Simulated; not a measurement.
# Ag/LiF/Ag, plane by plane

A film of LiF between Ag on both sides, with empty space beyond the electrodes. The atoms were relaxed with PBE.

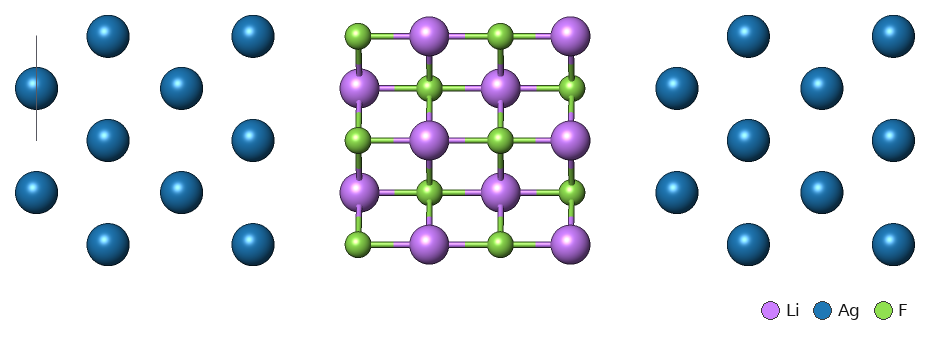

LiF has the rock-salt structure here. Left to right the picture shows four planes of Ag, four planes that hold Li and F, and four planes of Ag. From its first to its last plane the LiF film measures 5.98 Å. On both sides the electrode's nearest plane stands 2.98 Å away. To share one net in the plane, the materials are stretched (+) or compressed (−) along the interface: LiF by +1.9 %.

```
plane         atoms  distance to the next (Å)
    1          1 Ag                      2.01
    2          1 Ag                      2.07
    3          1 Ag                      2.01
    4          1 Ag                      2.98
    5  1 F and 1 Li                      1.99
    6  1 F and 1 Li                      2.01
    7  1 F and 1 Li                      1.99
    8  1 F and 1 Li                      2.98
    9          1 Ag                      2.01
   10          1 Ag                      2.07
   11          1 Ag                      2.01
   12          1 Ag
```

Run time: 95 s on 4 threads of Arm Neoverse V1, shared host (relaxation of atoms, PBE, LiAg2F, 16 atoms, k-mesh 8×8×1, cutoff 420 eV).
